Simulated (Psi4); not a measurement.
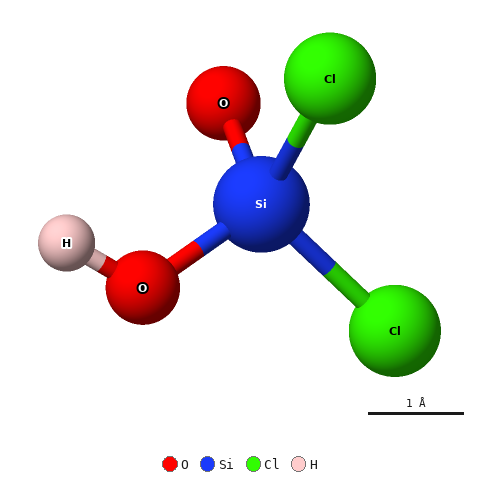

**Figure 1.** The structure as given in the input (ball-and-stick view, seen at a tilt).

SiHCl2O2 (charge +1): single-point calculation

SiHCl2O2, charge +1, computed with MN15/cc-pVTZ, RKS (Psi4 1.11).

The geometry is that of the parent species in another charge or spin state. The geometry comes from this level: PBE0-D4/def2-TZVP.

## The input (cl2ho2si.py)
```python
import psi4

psi4.set_memory(1600000000)
psi4.set_num_threads(1)
psi4.core.set_output_file('cl2ho2si.out', False)

mol = psi4.geometry("""
1 1
O     -1.226100     0.180900     1.211600
Si    -0.270900     0.041200    -0.123700
O      1.051900    -0.855800     0.114900
Cl    -1.218400    -0.789200    -1.696000
Cl     0.111400     2.012000    -0.434200
H      1.594100    -0.653200     0.881200
symmetry c1
""")

psi4.set_options({
    'reference': 'rks',
    'puream': True,
    'scf_type': 'df',
    'dft_radial_points': 99,
    'dft_spherical_points': 590,
})

e_tot = psi4.energy('mn15/cc-pVTZ', molecule=mol)
print(f'mn15/cc-pVTZ energy: {e_tot:.10f} Eh')
```

Machine: 1 thread of Intel Xeon (Granite Rapids), 12 GiB of memory available, shared host.

Run as:
```bash
python cl2ho2si.py
```

## The program's output
```
=> Loading Basis Set <=

    Name: CC-PVTZ
    Role: ORBITAL
    Keyword: BASIS

         ---------------------------------------------------------
                                   SCF
                              RKS Reference
                        1 Threads,   1525 MiB Core
         ---------------------------------------------------------

  ==> Geometry <==

    Molecular point group: c1
    Full point group: C1

    Geometry (in Angstrom), charge = 1, multiplicity = 1:

       Center              X                  Y                   Z               Mass
    ------------   -----------------  -----------------  -----------------  -----------------
         O           -0.863496833034    -0.067046806175     1.638191328959    15.994914619570
         SI           0.091703166966    -0.206746806175     0.302891328959    27.976926534650
         O            1.414503166966    -1.103746806175     0.541491328959    15.994914619570
         CL          -0.855796833034    -1.037146806175    -1.269408671041    34.968852682000
         CL           0.474003166966     1.764053193825    -0.007608671041    34.968852682000
         H            1.956703166966    -0.901146806175     1.307791328959     1.007825032230

  Running in c1 symmetry.

  Rotational constants: A =      0.10542  B =      0.06546  C =      0.05655 [cm^-1]
  Rotational constants: A =   3160.53069  B =   1962.47291  C =   1695.44080 [MHz]
  Nuclear repulsion =  366.858493986013968

  Charge       = 1
  Multiplicity = 1
  Electrons    = 64
  Nalpha       = 32
  Nbeta        = 32

  ==> Algorithm <==

  SCF Algorithm Type is DF.
  DIIS enabled.
  MOM disabled.
  Fractional occupation disabled.
  Guess Type is SAD.
  Energy threshold   = 1.00e-06
  Density threshold  = 1.00e-06
  Integral threshold = 1.00e-12

  ==> Primary Basis <==

  Basis Set: CC-PVTZ
    Blend: CC-PVTZ
    Number of shells: 62
    Number of basis functions: 176
    Number of Cartesian functions: 202
    Spherical Harmonics?: true
    Max angular momentum: 3

  ==> DFT Potential <==

   => LibXC <=

    Version 7.1.2

   => Composite Functional: MN15 <=

   MN15 Hybrid Meta-GGA Exchange-Correlation Functional

    Deriv               =              1
    GGA                 =           TRUE
    Meta                =           TRUE

    Exchange Hybrid     =           TRUE
    MP2 Hybrid          =          FALSE

   => Exchange Functionals <=

    1.0000   XC_HYB_MGGA_X_MN15

   => Exact (HF) Exchange <=

    0.4400               HF

   => Correlation Functionals <=

    1.0000   XC_MGGA_C_MN15

   => LibXC Density Thresholds  <==

    XC_MGGA_C_MN15:  1.00E-15
    XC_HYB_MGGA_X_MN15:  1.00E-15

   => Molecular Quadrature <=

    Radial Scheme          =       TREUTLER
    Pruning Scheme         =           NONE
    Nuclear Scheme         =       TREUTLER

    Blocking Scheme        =         OCTREE
    BS radius alpha        =              1
    Pruning alpha          =              1
    Radial Points          =             99
    Spherical Points       =            590
    Total Points           =         330473
    Total Blocks           =           2449
    Max Points             =            256
    Max Functions          =            176
    Weights Tolerance      =       1.00E-15

   => Loading Basis Set <=

    Name: (CC-PVTZ AUX)
    Role: JKFIT
    Keyword: DF_BASIS_SCF

  ==> Integral Setup <==

  DFHelper Memory: AOs need 0.136 GiB; user supplied 0.136 GiB.
  SCF_SUBTYPE=INCORE selected. In-core MEM_DF algorithm will be used.
  Using in-core AOs.

  ==> MemDFJK: Density-Fitted J/K Matrices <==

    J tasked:                   Yes
    K tasked:                   Yes
    wK tasked:                   No
    Memory [MiB]:               139
    Algorithm:                 Core
    Schwarz Cutoff:           1E-12
    Mask sparsity (%):       0.0710
    Fitting Condition:        1E-10

   => Auxiliary Basis Set <=

  Basis Set: (CC-PVTZ AUX)
    Blend: CC-PVTZ-JKFIT
    Number of shells: 171
    Number of basis functions: 551
    Number of Cartesian functions: 662
    Spherical Harmonics?: true
    Max angular momentum: 4

  Cached 25.0% of DFT collocation blocks in 0.780 [GiB].

  Minimum eigenvalue in the overlap matrix is 1.8074508911E-03.
  Reciprocal condition number of the overlap matrix is 3.5002470010E-04.
    Using symmetric orthogonalization.

  ==> Pre-Iterations <==

  SCF Guess: Superposition of Atomic Densities via on-the-fly atomic UHF (no occupation information).

   -------------------------
    Irrep   Nso     Nmo
   -------------------------
     A        176     176
   -------------------------
    Total     176     176
   -------------------------

  ==> Iterations <==

                           Total Energy        Delta E     RMS |[F,P]|

   @DF-RKS iter SAD: -1360.23679773171216   -1.36024e+03   0.00000e+00
   @DF-RKS iter   1: -1359.63738539890505    5.99412e-01   6.22007e-03 ADIIS/DIIS
   @DF-RKS iter   2: -1354.24846802255070    5.38892e+00   1.62507e-02 ADIIS/DIIS
   @DF-RKS iter   3: -1359.38096213126460   -5.13249e+00   6.85973e-03 ADIIS/DIIS
   @DF-RKS iter   4: -1359.82164113771205   -4.40679e-01   5.36025e-03 ADIIS/DIIS
   @DF-RKS iter   5: -1360.20441440324748   -3.82773e-01   1.44400e-03 ADIIS/DIIS
   @DF-RKS iter   6: -1360.22363354106574   -1.92191e-02   9.98332e-04 ADIIS/DIIS
   @DF-RKS iter   7: -1360.23843886417444   -1.48053e-02   1.53672e-04 ADIIS/DIIS
   @DF-RKS iter   8: -1360.23873971212925   -3.00848e-04   1.65483e-04 ADIIS/DIIS
   @DF-RKS iter   9: -1360.23910940715973   -3.69695e-04   1.17770e-04 ADIIS/DIIS
   @DF-RKS iter  10: -1360.23937167748545   -2.62270e-04   6.51206e-05 DIIS
   @DF-RKS iter  11: -1360.23960896503422   -2.37288e-04   1.95688e-05 DIIS
   @DF-RKS iter  12: -1360.23965765169146   -4.86867e-05   1.14110e-05 DIIS
   @DF-RKS iter  13: -1360.23974668994947   -8.90383e-05   9.05901e-06 DIIS
   @DF-RKS iter  14: -1360.23978680295954   -4.01130e-05   6.26854e-06 DIIS
   @DF-RKS iter  15: -1360.23980941000627   -2.26070e-05   4.92767e-06 DIIS
   @DF-RKS iter  16: -1360.23982229323815   -1.28832e-05   4.13329e-06 DIIS
   @DF-RKS iter  17: -1360.23983168071936   -9.38748e-06   4.24809e-06 DIIS
   @DF-RKS iter  18: -1360.23983756361076   -5.88289e-06   2.86887e-06 DIIS
   @DF-RKS iter  19: -1360.23984284789026   -5.28428e-06   2.71741e-06 DIIS
   @DF-RKS iter  20: -1360.23984380824118   -9.60351e-07   1.20316e-06 DIIS
   @DF-RKS iter  21: -1360.23984421373939   -4.05498e-07   9.51203e-07 DIIS
  Energy and wave function converged.

  ==> Post-Iterations <==

   Electrons on quadrature grid:
      Ntotal   =   64.0000000765 ; deviation = 7.650e-08

    Orbital Energies [Eh]
    ---------------------

    Doubly Occupied:

       1A   -100.740224     2A   -100.685967     3A    -65.643874
       4A    -19.197361     5A    -19.075119     6A     -9.491541
       7A     -9.439132     8A     -7.519933     9A     -7.512642
      10A     -7.505728    11A     -7.464683    12A     -7.460982
      13A     -7.454723    14A     -5.494375    15A     -4.022341
      16A     -4.020722    17A     -4.018655    18A     -1.312608
      19A     -1.284144    20A     -1.146559    21A     -1.105298
      22A     -0.843876    23A     -0.780368    24A     -0.732747
      25A     -0.722281    26A     -0.683682    27A     -0.663099
      28A     -0.650380    29A     -0.646222    30A     -0.630409
      31A     -0.608670    32A     -0.602044

    Virtual:

      33A     -0.509419    34A     -0.175552    35A     -0.136517
      36A     -0.131982    37A     -0.104138    38A     -0.063456
      39A     -0.034442    40A      0.010574    41A      0.040416
      42A      0.050032    43A      0.068858    44A      0.072937
      45A      0.088368    46A      0.140406    47A      0.156721
      48A      0.175545    49A      0.179158    50A      0.189139
      51A      0.202214    52A      0.218534    53A      0.248037
      54A      0.258048    55A      0.274044    56A      0.318232
      57A      0.342256    58A      0.370244    59A      0.388956
      60A      0.395398    61A      0.402378    62A      0.446630
      63A      0.462493    64A      0.482451    65A      0.488068
      66A      0.528661    67A      0.544732    68A      0.576335
      69A      0.606343    70A      0.609284    71A      0.691175
      72A      0.741820    73A      0.758233    74A      0.785367
      75A      0.818959    76A      0.834022    77A      0.857017
      78A      0.883898    79A      0.921666    80A      0.949924
      81A      0.977905    82A      0.984861    83A      1.014556
      84A      1.035590    85A      1.065688    86A      1.094581
      87A      1.172961    88A      1.245407    89A      1.291797
      90A      1.380219    91A      1.396947    92A      1.583398
      93A      1.613883    94A      1.622678    95A      1.644626
      96A      1.658908    97A      1.677884    98A      1.699621
      99A      1.702082   100A      1.708895   101A      1.726820
     102A      1.745312   103A      1.753592   104A      1.772950
     105A      1.784356   106A      1.801454   107A      1.808310
     108A      1.825667   109A      1.840345   110A      1.873386
     111A      1.908977   112A      1.913328   113A      1.926310
     114A      1.944976   115A      1.956136   116A      1.971894
     117A      1.977594   118A      2.011618   119A      2.015145
     120A      2.031092   121A      2.073336   122A      2.084114
     123A      2.131332   124A      2.205242   125A      2.223728
     126A      2.274929   127A      2.315494   128A      2.336515
     129A      2.353866   130A      2.400590   131A      2.546670
     132A      2.630189   133A      3.022872   134A      3.045123
     135A      3.065921   136A      3.283481   137A      3.405699
     138A      3.451499   139A      3.502871   140A      3.516979
     141A      3.552859   142A      3.659857   143A      3.847849
     144A      3.901781   145A      4.059814   146A      4.261728
     147A      4.561342   148A      4.631154   149A      4.713598
     150A      4.723159   151A      4.739075   152A      4.776670
     153A      4.807614   154A      4.839108   155A      4.851592
     156A      4.854459   157A      4.906950   158A      4.968499
     159A      4.981439   160A      5.127175   161A      5.155053
     162A      5.817188   163A      5.842699   164A      6.022636
     165A      6.114074   166A      6.169606   167A      6.177760
     168A      6.194845   169A      6.236672   170A      6.283252
     171A      6.298171   172A      6.340848   173A      6.627618
     174A      6.814416   175A      8.192505   176A     10.600724

    Final Occupation by Irrep:
              A
    DOCC [    32 ]
    NA   [    32 ]
    NB   [    32 ]

  @DF-RKS Final Energy: -1360.23984421373939

   => Energetics <=

    Nuclear Repulsion Energy =            366.8584939860139684
    One-Electron Energy =               -2595.0306121507205717
    Two-Electron Energy =                 921.6703170567180905
    DFT Exchange-Correlation Energy =     -53.7380431057505916
    Empirical Dispersion Energy =           0.0000000000000000
    VV10 Nonlocal Energy =                  0.0000000000000000
    Total Energy =                      -1360.2398442137393886

Computation Completed

Properties will be evaluated at   0.000000,   0.000000,   0.000000 [a0]

Properties computed using the SCF density matrix

 Multipole Moments:

 ------------------------------------------------------------------------------------
     Multipole            Electronic (a.u.)      Nuclear  (a.u.)        Total (a.u.)
 ------------------------------------------------------------------------------------

 L = 1.  Multiply by 2.5417464519 to convert [e a0] to [Debye]
 Dipole X            :         -1.6399743            2.1885029            0.5485286
 Dipole Y            :          2.0083902           -1.5203648            0.4880254
 Dipole Z            :         -1.9929552            2.4121152            0.4191600
 Magnitude           :                                                    0.8454274

 ------------------------------------------------------------------------------------

	total time  =         63 seconds =       1.05 minutes
```

## Standard output
```
mn15/cc-pVTZ energy: -1360.2398442137 Eh
```

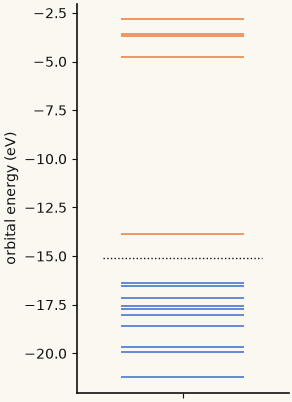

**Figure 2.** Orbital energies near the frontier; the dotted line parts filled from empty levels, and levels within 0.02 eV of each other stand side by side. Highest filled −16.38 eV, lowest empty −13.86 eV, 2.52 eV apart.

## Results in brief

```tsv
quantity	value
outcome	converged
total energy	−1360.239844 hartree
basis functions	176
HOMO	−16.38 eV
LUMO	−13.86 eV
wall time	64 s
peak memory	1.2 GiB
```
